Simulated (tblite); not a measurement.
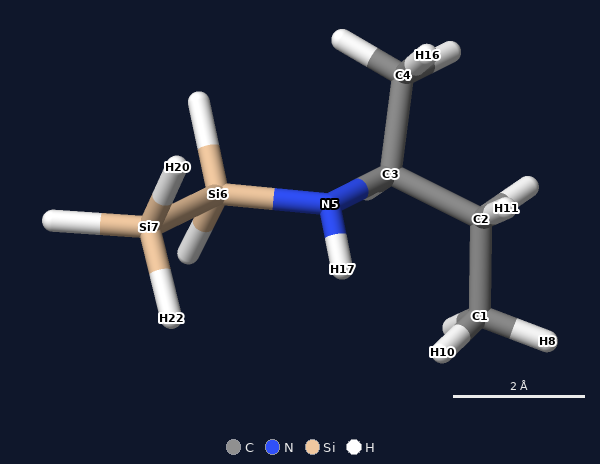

*The starting structure (stick view, seen at a tilt; atoms are numbered from 1 in the order of the input).*

Bond lengths as drawn: C–C 1.51 to 1.56 Å, C–H 1.08 to 1.11 Å, C–N 1.46 Å, H–N 1.02 Å, H–Si 1.48 to 1.50 Å, N–Si 1.71 Å and Si–Si 2.33 Å.

**C4H15NSi2: geometry relaxation (part 1 of 2)**

The run: geometry relaxation of C4H15NSi2. Method and program: GFN2-xTB geometry optimisation, gas phase (tblite 0.8.0).

### The input
```
{"job": {"xc": "GFN2-xTB", "basis": "xTB", "kind": "relax"}, "charge": 0, "multiplicity": 1}
C     -2.082400     1.281200    -1.359100
C     -1.970300     0.840800     0.083600
C     -0.991600    -0.356600     0.302600
C     -1.141600    -0.855400     1.730900
N      0.387500     0.040900     0.032100
Si     1.694200    -1.026200    -0.264400
Si     3.775600     0.012400    -0.232800
H     -2.861200     2.055900    -1.441400
H     -2.366400     0.442600    -2.002700
H     -1.164300     1.714800    -1.731500
H     -1.657100     1.687900     0.707400
H     -2.969700     0.546400     0.443100
H     -1.309900    -1.151800    -0.378800
H     -2.177400    -1.129700     1.952400
H     -0.541500    -1.751600     1.914900
H     -0.836300    -0.099700     2.477100
H      0.400400     0.736400    -0.718400
H      1.437100    -1.620700    -1.596900
H      1.630000    -2.099800     0.760200
H      4.073600     0.596900     1.114200
H      4.850200    -0.955100    -0.558900
H      3.810900     1.109900    -1.234400
```

The first line tells a small driver script what to run in tblite; the rest is the geometry in Å.

Run on 1 CPU thread, shared host.

Launch command:
```bash
OMP_NUM_THREADS=1 python <driver script> task.json out
```

### What the program printed
```
step      E/eV     max force
  0    -614.97908    0.856
  1    -615.03113    0.422
  2    -615.04917    0.353
  3    -615.07068    0.390
  4    -615.08882    0.422
  5    -615.10590    0.329
  6    -615.11625    0.232
  7    -615.12487    0.225
  8    -615.13386    0.272
  9    -615.14274    0.281
 10    -615.15028    0.264
 11    -615.15719    0.215
 12    -615.16389    0.224
 13    -615.16954    0.215
 14    -615.17367    0.162
 15    -615.17658    0.137
 16    -615.17886    0.107
 17    -615.18097    0.112
 18    -615.18314    0.134
 19    -615.18536    0.142
 20    -615.18753    0.131
 21    -615.18968    0.108
 22    -615.19178    0.116
 23    -615.19239    0.382
 24    -615.19505    0.123
 25    -615.19640    0.106
 26    -615.19899    0.128
 27    -615.20101    0.201
 28    -615.20453    0.467
 29    -615.21065    0.382
 30    -615.22218    0.523
 31    -615.21493    0.849
 32    -615.23157    0.513
 33    -615.23578    0.271
 34    -615.24387    0.293
 35    -615.25221    0.550
 36    -615.25734    0.204
 37    -615.26223    0.168
 38    -615.26847    0.140
 39    -615.27168    0.170
 40    -615.27568    0.152
 41    -615.27914    0.113
 42    -615.28076    0.079
 43    -615.28206    0.060
 44    -615.28327    0.073
 45    -615.28469    0.079
 46    -615.28598    0.068
 47    -615.28709    0.108
 48    -615.28821    0.072
 49    -615.28981    0.109
 50    -615.29213    0.107
 51    -615.29480    0.102
 52    -615.29685    0.116
 53    -615.29865    0.116
 54    -615.30070    0.110
 55    -615.30306    0.115
 56    -615.30531    0.107
 57    -615.30708    0.154
 58    -615.30840    0.074
 59    -615.30982    0.093
 60    -615.31146    0.068
 61    -615.31308    0.077
 62    -615.31426    0.078
 63    -615.31560    0.075
 64    -615.31679    0.080
 65    -615.31781    0.072
 66    -615.31852    0.054
 67    -615.31906    0.047
 68    -615.31961    0.046
 69    -615.32027    0.060
 70    -615.32100    0.062
 71    -615.32175    0.059
 72    -615.32243    0.058
 73    -615.32306    0.064
 74    -615.32364    0.054
 75    -615.32413    0.045
 76    -615.32448    0.041
 77    -615.32474    0.043
 78    -615.32499    0.045
 79    -615.32526    0.044
 80    -615.32554    0.035
 81    -615.32554    0.035
 82    -615.32567    0.028
 83    -615.32590    0.029
 84    -615.32597    0.025
 85    -615.32611    0.027
 86    -615.32621    0.029
 87    -615.32634    0.034
 88    -615.32646    0.033
 89    -615.32656    0.023
 90    -615.32666    0.024
 91    -615.32680    0.030
 92    -615.32697    0.041
 93    -615.32711    0.028
 94    -615.32719    0.020
 95    -615.32726    0.022
 96    -615.32735    0.035
 97    -615.32748    0.042
 98    -615.32760    0.029
 99    -615.32769    0.021
100    -615.32778    0.022
101    -615.32789    0.034
102    -615.32803    0.037
103    -615.32818    0.028
104    -615.32829    0.030
105    -615.32841    0.028
106    -615.32854    0.038
107    -615.32868    0.030
108    -615.32880    0.022
109    -615.32889    0.021
110    -615.32896    0.025
111    -615.32902    0.022
112    -615.32907    0.014
113    -615.32912    0.015
114    -615.32917    0.018
115    -615.32922    0.021
116    -615.32927    0.016
117    -615.32932    0.014
118    -615.32937    0.015
119    -615.32941    0.021
120    -615.32945    0.019
121    -615.32949    0.013
122    -615.32953    0.015
123    -615.32957    0.018
124    -615.32962    0.018
125    -615.32967    0.019
126    -615.32972    0.016
127    -615.32976    0.012
128    -615.32980    0.016
129    -615.32986    0.022
130    -615.32994    0.026
131    -615.33003    0.022
132    -615.33012    0.021
133    -615.33019    0.019
134    -615.33025    0.025
135    -615.33031    0.024
136    -615.33036    0.018
137    -615.33041    0.014
138    -615.33045    0.014
139    -615.33049    0.018
140    -615.33053    0.017
141    -615.33058    0.015
142    -615.33061    0.009
143    -615.33063    0.009
144    -615.33065    0.012
145    -615.33068    0.015
146    -615.33070    0.014
147    -615.33072    0.012
148    -615.33074    0.010
149    -615.33076    0.009
150    -615.33077    0.008
151    -615.33078    0.007
152    -615.33080    0.008
153    -615.33081    0.009
154    -615.33083    0.010
155    -615.33084    0.007
156    -615.33085    0.008
157    -615.33087    0.008
158    -615.33088    0.008
159    -615.33089    0.007
160    -615.33090    0.007
161    -615.33091    0.007
162    -615.33093    0.007
163    -615.33094    0.008
164    -615.33095    0.007
165    -615.33096    0.007
166    -615.33097    0.009
167    -615.33098    0.009
168    -615.33099    0.010
169    -615.33101    0.011
170    -615.33103    0.011
171    -615.33105    0.008
172    -615.33106    0.009
173    -615.33107    0.010
174    -615.33110    0.013
175    -615.33112    0.014
176    -615.33115    0.012
177    -615.33117    0.010
178    -615.33120    0.012
179    -615.33123    0.014
180    -615.33125    0.010
181    -615.33127    0.009
182    -615.33128    0.008
183    -615.33130    0.008
184    -615.33131    0.007
185    -615.33132    0.007
186    -615.33133    0.006
187    -615.33133    0.005
188    -615.33134    0.005
189    -615.33135    0.006
190    -615.33136    0.007
191    -615.33137    0.007
192    -615.33137    0.008
193    -615.33138    0.008
194    -615.33139    0.007
195    -615.33140    0.008
196    -615.33141    0.007
197    -615.33142    0.006
198    -615.33143    0.005
199    -615.33144    0.004
200    -615.33144    0.005
201    -615.33144    0.005
202    -615.33145    0.005
203    -615.33145    0.005
204    -615.33146    0.006
205    -615.33147    0.005
206    -615.33147    0.005
207    -615.33148    0.005
208    -615.33148    0.004
```

### Trajectory as extended XYZ (Å, eV, eV/Å), 10 of the 12 frames kept, from step=0 to step=208
```
22
Properties=species:S:1:pos:R:3:forces:R:3 step=0 energy=-614.97908
C    -2.0824    1.2812   -1.3591   -0.5890   0.2010  -0.2910
C    -1.9703    0.8408    0.0836    0.2080  -0.3240   0.5450
C    -0.9916   -0.3566    0.3026   -0.3910   0.7210   0.0390
C    -1.1416   -0.8554    1.7309    0.1320  -0.1710   0.7910
N     0.3875    0.0409    0.0321   -0.4180   0.6880  -0.2910
Si    1.6942   -1.0262   -0.2644    0.5470  -0.6230   0.1310
Si    3.7756    0.0124   -0.2328   -0.3060   0.1630   0.2530
H    -2.8612    2.0559   -1.4414    0.2460  -0.2820  -0.0310
H    -2.3664    0.4426   -2.0027    0.0740   0.1550   0.1070
H    -1.1643    1.7148   -1.7315    0.2180   0.0130  -0.0720
H    -1.6571    1.6879    0.7074    0.1000  -0.1680  -0.1030
H    -2.9697    0.5464    0.4431    0.3170  -0.0620  -0.1270
H    -1.3099   -1.1518   -0.3788   -0.0120  -0.2000  -0.1220
H    -2.1774   -1.1297    1.9524    0.1160   0.1270  -0.1940
H    -0.5415   -1.7516    1.9149    0.0190   0.2150  -0.1740
H    -0.8363   -0.0997    2.4771   -0.0700  -0.2250  -0.5260
H     0.4004    0.7364   -0.7184   -0.1970  -0.0020   0.5200
H     1.4371   -1.6207   -1.5969    0.1210  -0.2740   0.0410
H     1.6300   -2.0998    0.7602   -0.0570   0.1570  -0.2700
H     4.0736    0.5969    1.1142    0.0130  -0.1720  -0.5510
H     4.8502   -0.9551   -0.5589   -0.2280   0.2770   0.0690
H     3.8109    1.1099   -1.2344    0.1560  -0.2170   0.2530
22
Properties=species:S:1:pos:R:3:forces:R:3 step=18 energy=-615.18314
C    -2.0837    1.2809   -1.3653    0.0240  -0.0030  -0.0160
C    -1.9513    0.8325    0.0862   -0.0230   0.0250  -0.0490
C    -0.9996   -0.3531    0.2720   -0.0420   0.0050   0.0050
C    -1.1004   -0.8583    1.7127    0.0010   0.0190  -0.0040
N     0.3698    0.0262   -0.0261   -0.0080   0.0030   0.0430
Si    1.6537   -1.0749   -0.3070    0.0330   0.0200   0.0590
Si    3.6597    0.0467   -0.2250    0.0560   0.0080  -0.0070
H    -2.8483    2.0499   -1.4554    0.0320  -0.0010   0.0050
H    -2.3657    0.4399   -1.9957   -0.0130   0.0050   0.0060
H    -1.1471    1.6870   -1.7422   -0.0040   0.0000  -0.0210
H    -1.6003    1.6638    0.7043   -0.0040  -0.0090  -0.0290
H    -2.9395    0.5437    0.4509    0.0230  -0.0210   0.0130
H    -1.3129   -1.1646   -0.4030   -0.0040   0.0040   0.0050
H    -2.1256   -1.1359    1.9458    0.0110  -0.0170  -0.0140
H    -0.4615   -1.7223    1.8610    0.0040  -0.0020  -0.0140
H    -0.7857   -0.0738    2.3951    0.0220   0.0130   0.0350
H     0.4328    0.9477   -0.4248    0.0060   0.0500   0.0430
H     1.4984   -1.8602   -1.5472   -0.0390   0.0010  -0.1280
H     1.5223   -2.1002    0.7332    0.0520  -0.0610   0.0930
H     4.0428    0.6287    1.0692   -0.0730  -0.0420  -0.0590
H     4.7105   -0.9268   -0.5459   -0.0060   0.0540   0.0060
H     3.8213    1.1423   -1.1936   -0.0480  -0.0500   0.0290
22
Properties=species:S:1:pos:R:3:forces:R:3 step=37 energy=-615.26223
C    -2.0500    1.2665   -1.4229   -0.0420  -0.0480   0.0370
C    -1.9372    0.8460    0.0391    0.0080  -0.0040  -0.0090
C    -0.9819   -0.3348    0.2556   -0.0510   0.0070   0.0320
C    -1.0630   -0.8341    1.7058   -0.0050  -0.0120  -0.0260
N     0.3701    0.0329   -0.1103   -0.0660  -0.1540   0.0120
Si    1.6207   -1.1295   -0.3188   -0.0260  -0.0520  -0.0030
Si    3.5880    0.0368   -0.2721    0.0110   0.0210  -0.0210
H    -2.7566    2.0894   -1.5195    0.1140   0.0570   0.0010
H    -2.4314    0.4411   -2.0198    0.0940  -0.0400  -0.0330
H    -1.0793    1.5699   -1.8147   -0.1250  -0.0410   0.0240
H    -1.5830    1.6943    0.6334   -0.0210  -0.0310   0.0080
H    -2.9293    0.5709    0.4075    0.0620  -0.0030   0.0060
H    -1.2764   -1.1658   -0.4007    0.0500   0.0950   0.0130
H    -2.0735   -1.1527    1.9515   -0.0190   0.0920  -0.0180
H    -0.4061   -1.6891    1.8351    0.0410   0.0130  -0.0010
H    -0.7535   -0.0555    2.4015   -0.0450   0.0100  -0.0500
H     0.6112    0.9587    0.2126   -0.0300  -0.0580   0.0900
H     1.2783   -1.8838   -1.5311   -0.0290   0.0330  -0.1000
H     1.6497   -2.1934    0.7095   -0.0240   0.0090   0.0570
H     3.8200    0.6115    1.0589    0.0700   0.0610  -0.0330
H     4.7502   -0.8000   -0.5684   -0.0150  -0.0180   0.0000
H     3.6224    1.1401   -1.2332    0.0470   0.0650   0.0140
```

Timing: the GFN2-xTB geometry optimisation behind this (22 atoms in its input) took 1.9 s (wall time) on one thread of AMD EPYC 7B13. The machine was shared with other jobs, which can slow a run.
